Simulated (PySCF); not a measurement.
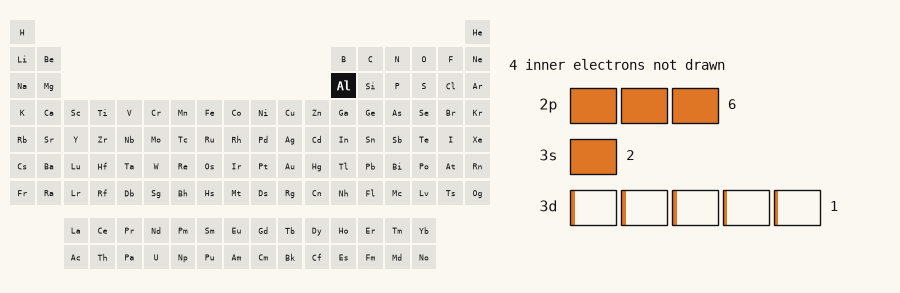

**Figure 1.** Left, the place of aluminium in the periodic table; right, the outer shells of the nominal configuration: a box for each of the 2l + 1 orbitals, shaded by the share of the shell that is filled, with the electron count at the right.

## Atomic calculation, with input and output: Al

System: Al, configuration 1s2 2s2 2p6 3s2 3d1, multiplicity 2.
Method: unrestricted B97-3, dyall-acv3z, non-relativistic, point nucleus (PySCF).

The program's output (extracts):
```
damping factor = 0
level_shift factor = 0
DIIS = <class 'pyscf.scf.diis.CDIIS'>
diis_start_cycle = 1
diis_space = 10
diis_damp = 0
SCF conv_tol = 1e-09
SCF conv_tol_grad = None
number electrons alpha = 7  beta = 6
XC functionals = HYB_GGA_XC_B97_3
    T. W. Keal and D. J. Tozer.,  J. Chem. Phys. 123, 121103 (2005)
cycle= 1 E= -242.191559222048  delta_E= -0.005  |g|= 0.0113  |ddm|= 0.119
cycle= 2 E= -242.191579110325  delta_E= -1.99e-05  |g|= 0.00427  |ddm|= 0.0174
cycle= 3 E= -242.191581398135  delta_E= -2.29e-06  |g|= 0.000795  |ddm|= 0.0025
cycle= 4 E= -242.19158169204  delta_E= -2.94e-07  |g|= 0.000151  |ddm|= 0.00129
cycle= 5 E= -242.191581716926  delta_E= -2.49e-08  |g|= 0.000123  |ddm|= 0.000844
cycle= 6 E= -242.191581729526  delta_E= -1.26e-08  |g|= 1e-05  |ddm|= 0.000464
cycle= 7 E= -242.191581729644  delta_E= -1.17e-10  |g|= 3.76e-06  |ddm|= 0.000105
converged SCF energy = -242.191581729644  <S^2> = 0.75035957  2S+1 = 2.0003595
```

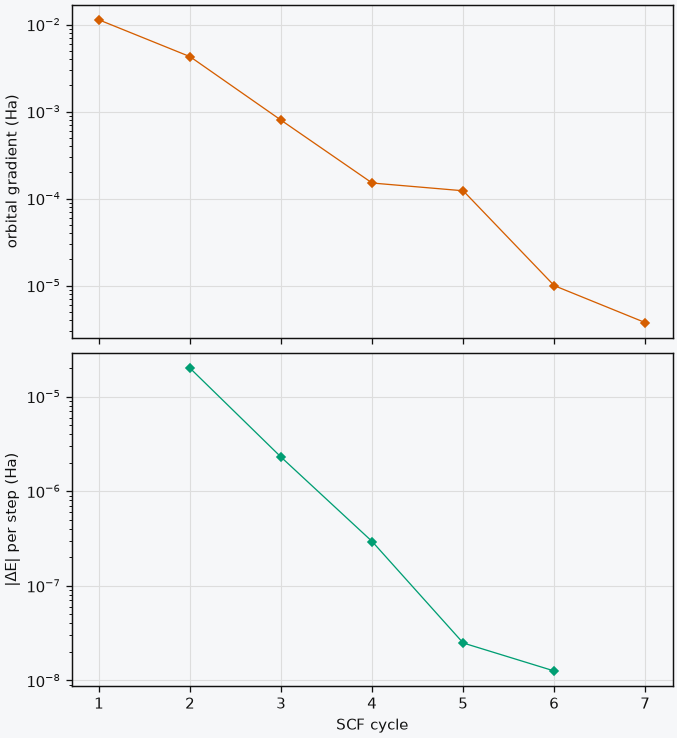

**Figure 2.** Convergence: orbital gradient and change of the energy from step to step (the smallest changes aren't drawn) against the SCF cycle. The residual falls at every step. It goes from 0.011 to 3.8×10⁻⁶ in 7 steps.

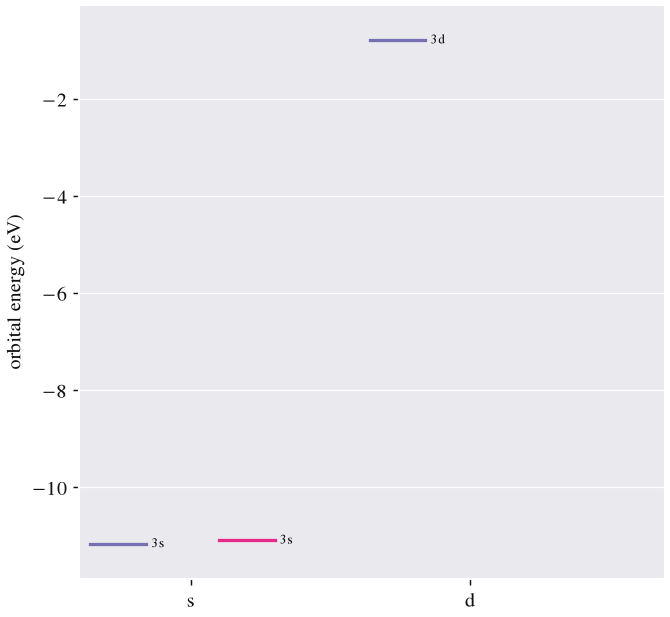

**Figure 3.** Orbital energies of the mean field, from the top down to −11.2 eV, by angular momentum, α spin at the left of each column and β at the right; ×n counts the orbitals under one label. Empty levels that the record names by l alone aren't drawn. The highest filled orbital is 3d α at −0.786 eV, the lowest empty one p α at −3.75 eV.

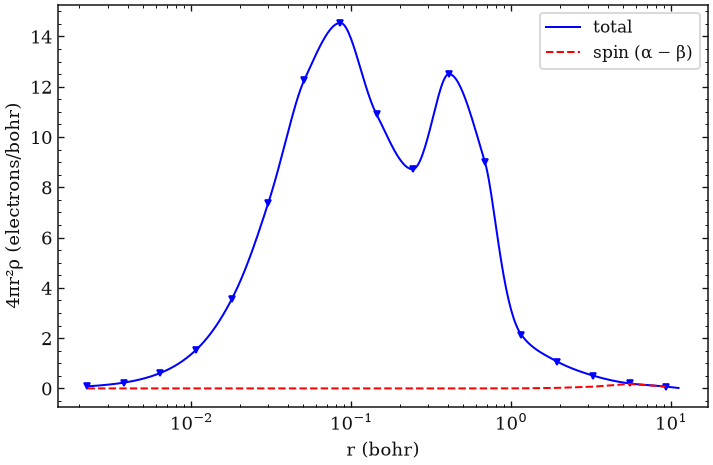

**Figure 4.** Spherically averaged radial density 4πr²ρ of the mean field and its spin part; markers are the stored points, which are sparse, and the line is a monotone interpolation between them. The largest stored value is 14.5 electrons/bohr at r = 0.085 bohr. Root-mean-square radii of the shells: 1s 0.140, 2p 0.679, 2s 0.684, 3s 2.59, 3d 6.68 bohr.

Input file:
```python
from pyscf import gto, scf, dft, mp, cc
import basis_set_exchange as bse
mol = gto.M(atom="Al 0 0 0", charge=0, spin=1, symmetry="D2h",
            basis=gto.basis.parse(bse.get_basis("dyall-acv3z", elements=["Al"], fmt="nwchem")))
mf = dft.UKS(mol, xc="HYB_GGA_XC_B97_3")
mf.irrep_nelec = {'Ag': (3, 3), 'B1g': (1, 0), 'B1u': (1, 1), 'B2u': (1, 1), 'B3u': (1, 1)}
mf.kernel()
```

The script is an equivalent of what the driver set up; the driver started from orbitals of its own, so the log can be shorter than this script's would be, and it computed the properties (radii, ⟨L²⟩, response) afterwards. It held the occupations shell by shell, which the script's counts by irreducible representation don't always enforce.

Summary:

| quantity | value |
| --- | --- |
| outcome | converged |
| total energy | −242.191582 hartree |
| kinetic energy | 241.808384 hartree |
| ⟨S²⟩ | 0.750 |
| ⟨L²⟩ | 6.00 |
| SCF iterations | 7 |
| hardware | 1 CPU thread, shared host |
| CPU time | 37 s (integrals apart) |

Remarks:

The driver held the occupations shell by shell, and empty p levels lie below the filled 3d. This is not the ground configuration of the species. Limits: unstable response matrix: no polarizability.
